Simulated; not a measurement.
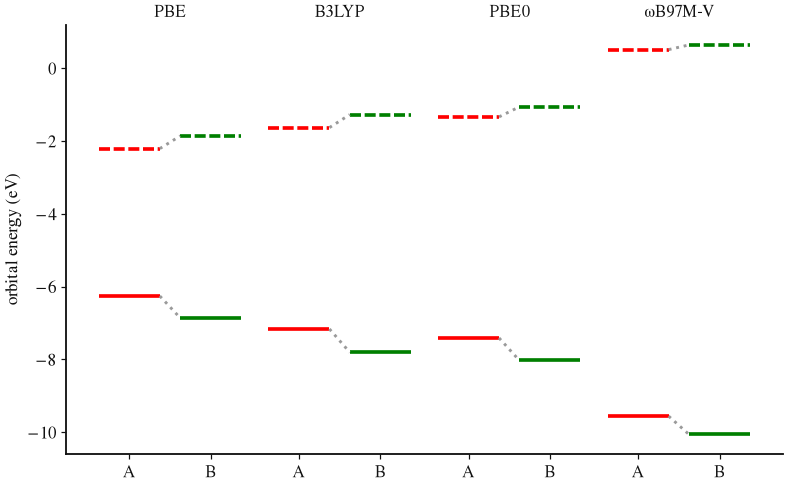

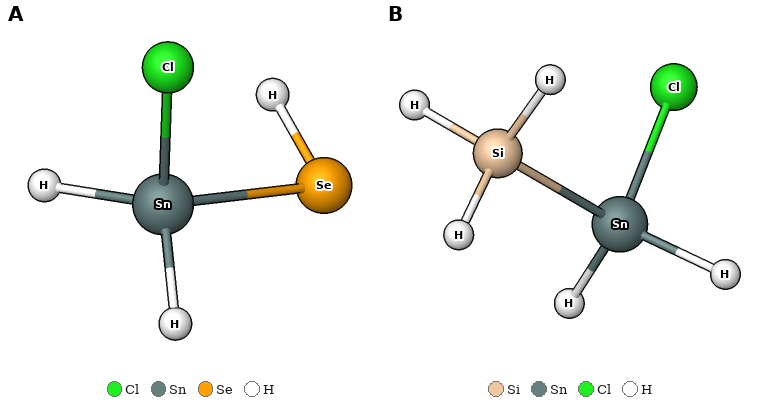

One change: A, SnH₃SeCl (SMILES [Cl][SnH2][SeH]), becomes B, SnSiH₅Cl (SMILES [SiH3][SnH2][Cl]). SeH on Sn is replaced by SiH₃. HOMO (solid) and LUMO (dashed) computed in def2-TZVPP at PBE0-D4/def2-TZVP geometries, both minima by their frequencies, gas phase. Empty levels above zero depend strongly on the basis.

What does the change do to HOMO and LUMO?

PBE: the HOMO falls by 0.60 eV, the LUMO rises by 0.35 eV, and the separation goes from 4.05 to 5.00 eV. B3LYP: the HOMO falls by 0.64 eV, the LUMO rises by 0.36 eV, and the separation goes from 5.53 to 6.53 eV. PBE0: the HOMO falls by 0.62 eV, the LUMO rises by 0.28 eV, and the separation goes from 6.07 to 6.97 eV. ωB97M-V: the HOMO falls by 0.50 eV, the LUMO rises by 0.13 eV, and the separation goes from 10.07 to 10.70 eV.

Do the functionals agree on the effect?

They agree on the direction for both levels; the HOMO shift lies between −0.64 and −0.50 eV and the LUMO shift between 0.13 and 0.36 eV, while the separations themselves differ by up to 6.0 eV between functionals.

Note: core potentials past krypton; spin-orbit coupling is left out, and with Sn it can shift these values.
